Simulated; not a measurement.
# 1T-SbSeI bilayer: how its atoms lie

1T-SbSeI bilayer; a = 4.100 Å in the plane. The picture shows the structure after relaxing cell and atoms with PBE with D3(BJ) dispersion.

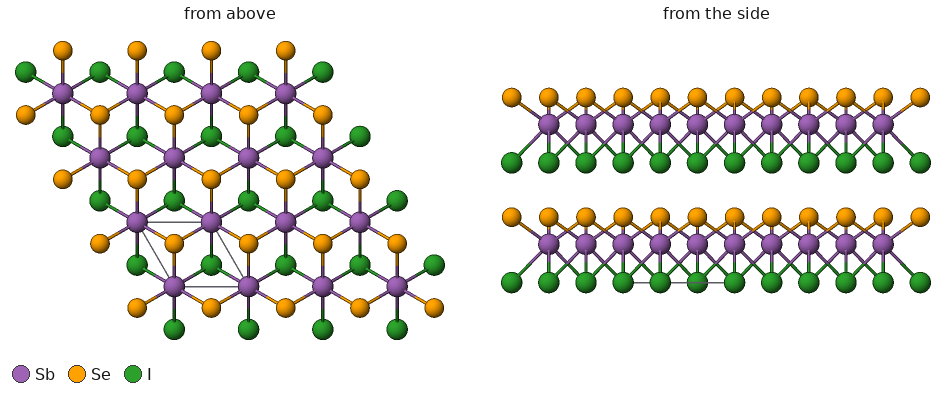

Two layers lie on one another. The gap between them, from the highest nuclei of one to the lowest of the next, measures 3.00 Å, and no bonds cross it. The closest atoms on its two sides are 3.82 Å apart. Around each Sb lie three Se and three I, at the corners of a distorted octahedron, 2.80–3.17 Å away. Seen from above, the upper and lower neighbours of Sb show at different places, turned by about 60°, which tells the octahedron from a prism.

Run time: 91 s on 4 threads of Intel Xeon 6975P-C (Granite Rapids), shared host (cell relaxation, PBE-D3(BJ), SbSeI, 6 atoms, k-mesh 12×12×1, cutoff 420 eV).
